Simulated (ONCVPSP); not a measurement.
**Run report: Sm, pseudopotential generation**

- system: samarium (Sm, Z = 62), core [Kr] 4d10, reference valence 4f5 5s2 5p6 5d1 6s2, valence charge 16.
- method: ONCV potential, LDA (Perdew-Zunger), scalar-relativistic, made with ONCVPSP 4.0.1

## The input
```
# ATOM AND REFERENCE CONFIGURATION
# atsym  z   nc   nv     iexc    psfile
  Sm 62.00    9    5        3      upf
#
#   n    l    f
    1    0    2.00
    2    0    2.00
    2    1    6.00
    3    0    2.00
    3    1    6.00
    3    2   10.00
    4    0    2.00
    4    1    6.00
    4    2   10.00
    4    3    5.00
    5    0    2.00
    5    1    6.00
    5    2    1.00
    6    0    2.00
#
# PSEUDOPOTENTIAL AND OPTIMIZATION
# lmax
    3
#
#   l,   rc,      ep,       ncon, nbas, qcut
    0    2.20    0.00    3    7    5.20
    1    2.05    0.00    5    8    8.50
    2    3.70    0.00    4    8    3.70
    3    1.20    0.00    4    7   14.20
#
# LOCAL POTENTIAL
# lloc, lpopt,  rc(5),   dvloc0
    3    5    1.20    0.00
#
# VANDERBILT-KLEINMAN-BYLANDER PROJECTORs
# l, nproj, debl
    0    3    3.10
    1    2    3.90
    2    2    3.00
    3    0    0.60
#
# MODEL CORE CHARGE
# icmod, fcfact, rcfact
    3    5.00    1.20
#
# LOG DERIVATIVE ANALYSIS
# epsh1, epsh2, depsh
   -3.00    5.00    0.02
#
# OUTPUT GRID
# rlmax, drl
    6.00    0.01
#
# TEST CONFIGURATIONS
# ncnf
    4
# nvcnf
#   n    l    f
    5
    4    3    6.00
    5    0    2.00
    5    1    6.00
    5    2    0.00
    6    0    2.00
#
    5
    4    3    6.00
    5    0    2.00
    5    1    6.00
    5    2    0.00
    6    0    1.00
#
    5
    4    3    6.00
    5    0    2.00
    5    1    6.00
    5    2    0.00
    6    0    0.00
#
    6
    4    3    6.00
    5    0    2.00
    5    1    6.00
    5    2    0.00
    6    0    1.00
    6    1    1.00
#
```

Hardware: 1 CPU thread, shared host.

Launched with:
```bash
oncvpsp.x < Sm.dat > Sm.out
```

## Log (extracts)
```
ONCVPSP  (Optimized Norm-Conservinng Vanderbilt PSeudopotential)
scalar-relativistic version 4.0.1

#   n    l    f        energy (Ha)
    1    0    2.00    -1.7140288E+03
    2    0    2.00    -2.8033728E+02
    2    1    6.00    -2.5020518E+02
    3    0    2.00    -6.1624510E+01
    3    1    6.00    -5.2205251E+01
    3    2   10.00    -3.9422168E+01
    4    0    2.00    -1.2431795E+01
    4    1    6.00    -9.3288888E+00
    4    2   10.00    -4.9732795E+00
    4    3    5.00    -3.0024411E-01
    5    0    2.00    -1.7213400E+00
    5    1    6.00    -9.5854713E-01
    5    2    1.00    -1.0626495E-01
    6    0    2.00    -1.5222815E-01

Reference configufation results
  iterations    31
  all-electron total energy (Ha)   -1.04198896D+04

Begin loop to  construct optimized pseudo wave functions
and semi-local pseudopoentials for all angular momenta

   Wellstate for l =  0  n =  8
     eigenvalue =   2.9478
     asymptotic potential =   3.4478
     half-point radius =  3.9640

Calculating optimized projector #   1

 for l=   0

    Fraction of norm inside rc  0.946883
    Optimizing pswf for qcut=   5.20 a_B^-1,  ecut=  13.50 Ha
    Residual kinetic energy error=  4.83D-06 Ha

    Energy error per electron        Cutoff
         Ha          eV             Ha
         0.01000     0.27211        6.36
         0.00100     0.02721        9.19
         0.00010     0.00272       11.15
         0.00001     0.00027       13.24

Calculating optimized projector #   2

 for l=   0

    Fraction of norm inside rc  0.062216
    Optimizing pswf for qcut=   5.20 a_B^-1,  ecut=  13.50 Ha
    Residual kinetic energy error=  4.52D-06 Ha

    Energy error per electron        Cutoff
         Ha          eV             Ha
         0.01000     0.27211        2.87
         0.00100     0.02721        8.46
         0.00010     0.00272       10.93
         0.00001     0.00027       13.09

Calculating optimized projector #   3

 for l=   0

    Fraction of norm inside rc  0.138385
    Optimizing pswf for qcut=   5.20 a_B^-1,  ecut=  13.50 Ha
    Residual kinetic energy error=  3.12D-04 Ha

    Energy error per electron        Cutoff
         Ha          eV             Ha
         0.01000     0.27211        9.37
         0.00100     0.02721       12.03
         0.00010     0.00272       19.78
         0.00001     0.00027       45.43

   Wellstate for l =  1  n =  8
     eigenvalue =   2.9415
     asymptotic potential =   3.4415
     half-point radius =  4.1835

Calculating optimized projector #   1

 for l=   1

    Fraction of norm inside rc  0.800226
    Optimizing pswf for qcut=   8.50 a_B^-1,  ecut=  36.10 Ha
    Residual kinetic energy error=  6.46D-08 Ha
 ERROR pspot:  first pseudo wave function has node,          program will stop
 ERROR pspot: try changing psp parameters for this l
```

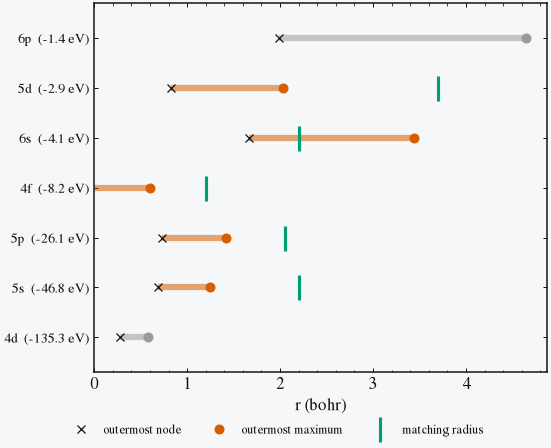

Outer shells of the all-electron reference atom: each bar runs from the outermost node (or the nucleus) to the outermost maximum of u(r); the tick is the radius chosen for the pseudo-wave. Shells without a tick have no pseudo-wave of their own. Levels, nodes and maxima are from ld1.x, scalar-relativistic.

- Radii against the shells: 5s: 2.20 bohr, outside the maximum; 5p: 2.05 bohr, outside the maximum; 4f: 1.20 bohr, outside the maximum; 6s: 2.20 bohr, between node and maximum; 5d: 3.70 bohr, outside the maximum.

## What the run reported

| quantity | value |
| --- | --- |
| outcome | ended with an error |
| wall time | 0.84 s |

## Diagnosis

The generator stopped with the message “ERROR pspot: first pseudo wave function has node, program will stop”. In words: the optimised pseudo-wave of the first projector has a node, so the radial equation cannot be inverted for a potential. It was at work on the p channel when it stopped.
